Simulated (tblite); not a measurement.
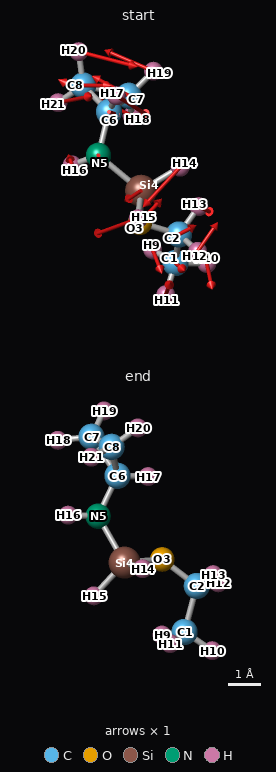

The structure of C5H13NOSi before (top) and after (bottom) a relaxation, at one scale. The red arrows give the displacements, at their true length.

Style: ball-and-stick. Shown from a free direction.

Method: GFN2-xTB geometry optimisation, gas phase in tblite. 

Q: Describe what moved and what it gained.

A: The energy falls by 77.8 kJ/mol in 285 geometry steps. The largest move after the best rigid fit is that of H18, 2.79 Å. By element the largest moves are H 2.79 Å, C 1.43 Å, N 1.19 Å, O 1.16 Å, Si 0.98 Å. Some distances before and after: O3–Si4 1.685 → 1.618 Å, Si4–N5 1.766 → 1.715 Å, C6–H17 1.120 → 1.081 Å, C1–H10 1.123 → 1.087 Å. Bond angles that change, for instance: C2–O3–Si4 114.6° → 129.2°, O3–Si4–N5 116.2° → 101.9°, Si4–N5–C6 115.2° → 123.9°. Among other motions, torsion angles change about C2–O3 by about 125°, O3–Si4 by about 25°.

The GFN2-xTB geometry optimisation behind this (21 atoms in its input) needed 3.8 s on one thread of Arm Neoverse N1, with a peak memory of 0.18 GiB. The host was shared with other jobs, which can slow a run.
